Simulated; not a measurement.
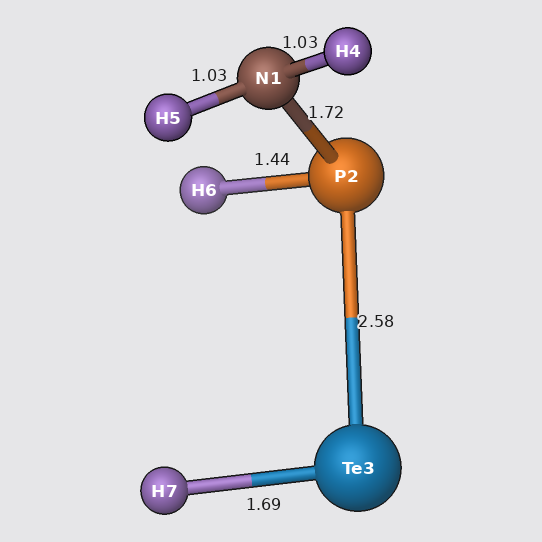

Bond lengths are marked in Å; every bond is drawn as one stick. Computed geometry: PBE-D4/def2-SVP optimisation. No frequency run is at hand to confirm it as a minimum.

**Assign a bond order to each marked bond.**

N1–P2 single; N1–H4 single; N1–H5 single; P2–Te3 single; P2–H6 single; Te3–H7 single.

**Give the structure as SMILES.**

NP[TeH]

Time and hardware: the run behind this (7 atoms in its input) took 21 s (wall time) on 2 threads of Arm Neoverse V2. The host was shared, and the program was a development build.
